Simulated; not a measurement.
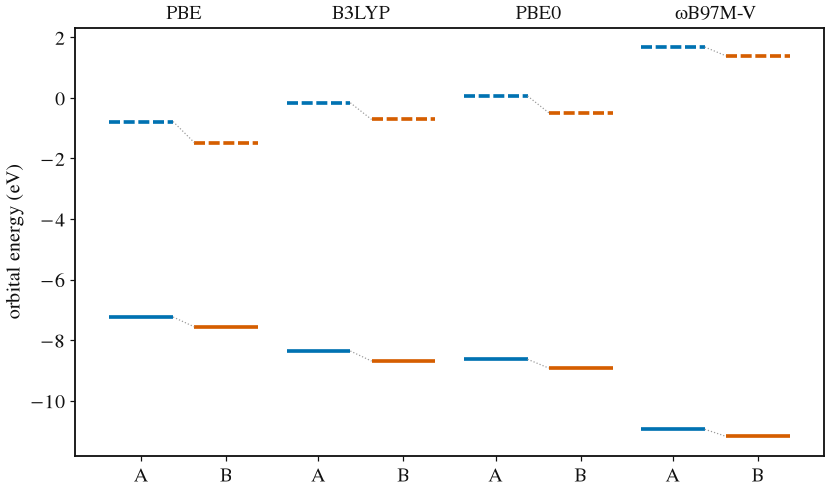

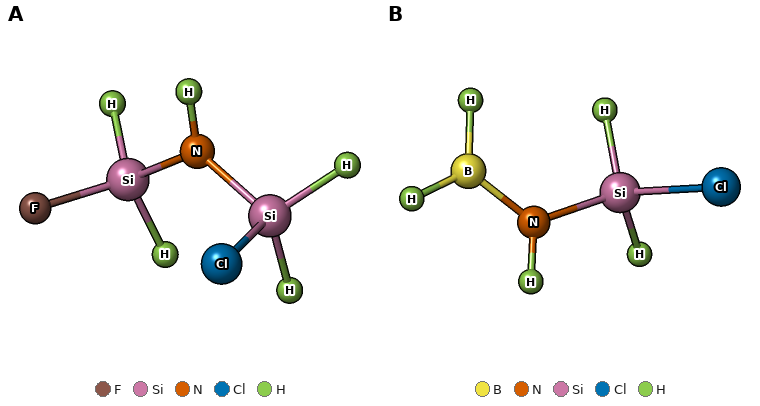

One change: A, Si₂NH₅ClF (SMILES F[SiH2]N[SiH2]Cl), becomes B, BSiNH₅Cl (SMILES BN[SiH2]Cl). SiH₂F (bound through Si) on N is replaced by BH₂. HOMO (solid) and LUMO (dashed) computed in def2-TZVPP at PBE0-D4/def2-TZVP geometries, both minima by their frequencies, gas phase. Empty levels above zero depend strongly on the basis.

> What does the change do to HOMO and LUMO?

PBE: the HOMO falls by 0.33 eV, the LUMO falls by 0.70 eV, and the separation goes from 6.45 to 6.08 eV. B3LYP: the HOMO falls by 0.33 eV, the LUMO falls by 0.55 eV, and the separation goes from 8.20 to 7.98 eV. PBE0: the HOMO falls by 0.29 eV, the LUMO falls by 0.56 eV, and the separation goes from 8.69 to 8.43 eV. ωB97M-V: the HOMO falls by 0.24 eV, the LUMO falls by 0.29 eV, and the separation goes from 12.62 to 12.57 eV.

> Do the functionals agree on the effect?

They agree on the direction for both levels; the HOMO shift lies between −0.33 and −0.24 eV and the LUMO shift between −0.70 and −0.29 eV, while the separations themselves differ by up to 6.5 eV between functionals.

Known limits of this run: one conformer of each flexible molecule.
